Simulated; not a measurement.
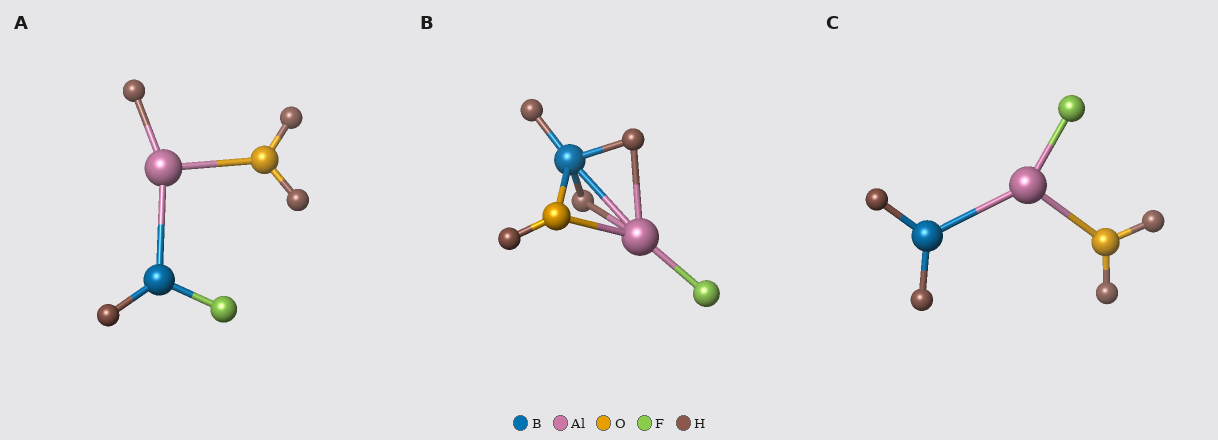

3 stationary structures of one formula. Charge +1, singlet. Geometries: PBE-D4/def2-SVP. Electronic energies: PBE-D4/def2-SVP, without zero-point energy. No frequency run is at hand to confirm each as a minimum. Each is one conformer, not always the lowest.

### Which structure is the most stable?

B is lowest (C1); C lies 57.1 kJ/mol above it, A lies 68.2 kJ/mol above it (Cs).

Time and hardware: 3 timed runs behind this (inputs of 8 atoms) took 14 to 68 s of wall time each, on 2 threads of Arm Neoverse V2. The hosts were shared, and the program was a development build.
